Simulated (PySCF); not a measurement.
# H4O2Ra (Ra(H2O)22+): the cost of one run

The runs use PySCF 2.14.0; PBE, Ra CRENBL with ECP78, O def2-SVP, H def2-SVP; scalar-relativistic core potentials, no spin–orbit coupling.

### Step 1. The system as given

7 atoms, charge 2, spin multiplicity 1.

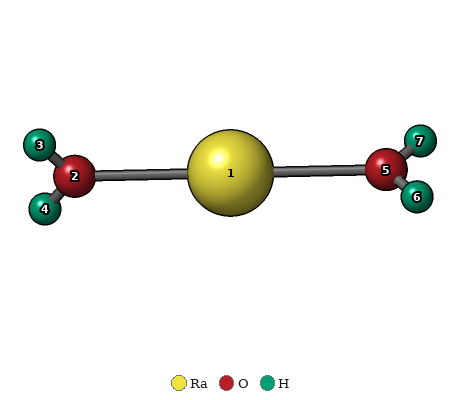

The starting geometry (radium yellow, oxygen red, hydrogen teal); atoms are numbered from 1 in the order of the file.

As a file:

```
atom    x (Å)    y (Å)    z (Å)
 Ra1   0.0000   0.0000   0.0000
  O2   0.0000   0.0000   2.8300
  H3   0.5445   0.5445   3.4200
  H4  -0.5445  -0.5445   3.4200
  O5   0.0000   0.0000  -2.8300
  H6   0.5445  -0.5445  -3.4200
  H7  -0.5445   0.5445  -3.4200
```

Formal oxidation states: Ra +2.

### Step 2. SCF at the start, singlet

The input, run.py (the lines that set the calculation):

```python
mol = gto.M(atom='''
Ra     0.00000     0.00000     0.00000
O      0.00000     0.00000     2.83000
H      0.54450     0.54450     3.42000
H     -0.54450    -0.54450     3.42000
O      0.00000     0.00000    -2.83000
H      0.54450    -0.54450    -3.42000
H     -0.54450     0.54450    -3.42000''',
    basis={'Ra': 'CRENBL', 'O': 'def2-SVP', 'H': 'def2-SVP'},
    ecp={'Ra': 'CRENBL'},
    charge=2, spin=0)
mf = dft.RKS(mol, xc='PBE')
mf.grids.atom_grid = (50, 194)
mf = mf.density_fit()  # fitting sets: Ra AutoAux, O def2-universal-JKFIT, H def2-universal-JKFIT
mf.conv_tol = 1e-08; mf.max_cycle = 55
mf.kernel(dm0)  # dm0: free metal ions and neutral atoms
```

Started as:

```bash
$ OMP_NUM_THREADS=2 python run.py
```

**Question.** How long does this run take on 2 threads of Arm Neoverse V2, shared host, and how much memory does it need?

About 1.4 s, with a peak of 0.44 GiB.
